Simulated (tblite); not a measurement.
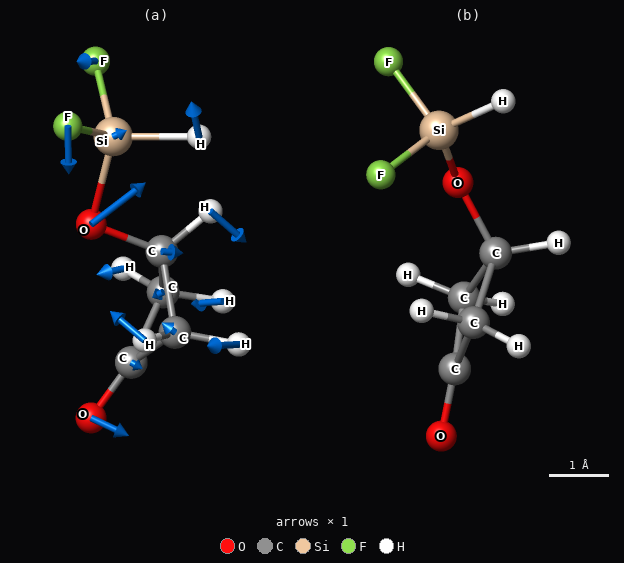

The structure of C₄H₆F₂O₂Si before (left) and after (right) a relaxation, at one scale. The blue arrows give the displacements, at their true length.

The picture is a ball-and-stick view, seen from a free direction.

Computed with GFN2-xTB geometry optimisation, gas phase (tblite). 

Describe what moved and what it gained.

Over 95 geometry steps the energy falls by 1.827 eV. The largest move after the best rigid fit is that of an O atom, 1.26 Å. Largest moves by element: O 1.26 Å, H 0.95 Å, F 0.93 Å, C 0.42 Å, Si 0.27 Å. Among the contacts that change: C–Si 2.468 → 2.770 Å, O–Si 1.726 → 1.595 Å, F–Si 1.684 → 1.598 Å, F–Si 1.666 → 1.585 Å. Bond angles that change, for instance: C–O–Si 104.7° → 135.9°, O–Si–H 107.4° → 118.1°, O–C–C 107.2° → 117.2°. Among other motions, torsion angles change about O–Si by about 80°, C–O by about 75°, C–C by about 45°.

The GFN2-xTB geometry optimisation behind this (15 atoms in its input) took 1.1 s of wall time on one thread of Arm Neoverse N1, with a peak memory of 0.18 GiB. The host was shared with other jobs, which can slow a run.
